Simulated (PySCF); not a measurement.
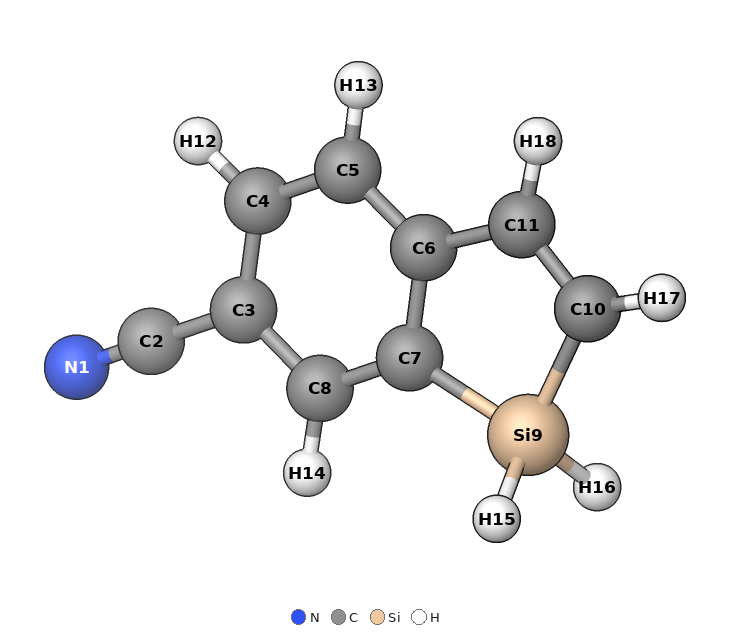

The geometry was computed by an optimisation with PBE0-D3(BJ)/def2-SVP. No frequency run is at hand to confirm it as a minimum. Method: B3LYP/pcJ-1 indirect spin-spin coupling, non-relativistic, gas phase (PySCF 2.14.0). Isotopes: 13C, 1H, 15N, 29Si.

Give the spin–spin coupling constants of these pairs, with the number of bonds between them: C7/Si9, Si9/H15, Si9/H16, Si9/C10, C6/Si9, C8/Si9, Si9/H17, Si9/C11, C3/Si9, C5/Si9, Si9/H14, Si9/H18.

```tsv
pair	bonds apart	J (Hz)
C7, Si9	1	−70.3
Si9, H15	1	−224.7
Si9, H16	1	−224.6
Si9, C10	1	−66.3
C6, Si9	2	−12.4
C8, Si9	2	−7.2
Si9, H17	2	−15.9
Si9, C11	2	−4.7
C3, Si9	3	−5.8
C5, Si9	3	−4.2
Si9, H14	3	−5.4
Si9, H18	3	−16.4
```

The B3LYP/pcJ-1 indirect spin-spin coupling run behind this (18 atoms in its input) needed 4.2 min on one thread of Arm Neoverse N1, with a peak memory of 2 GiB. The host was shared with other jobs, which can slow a run.
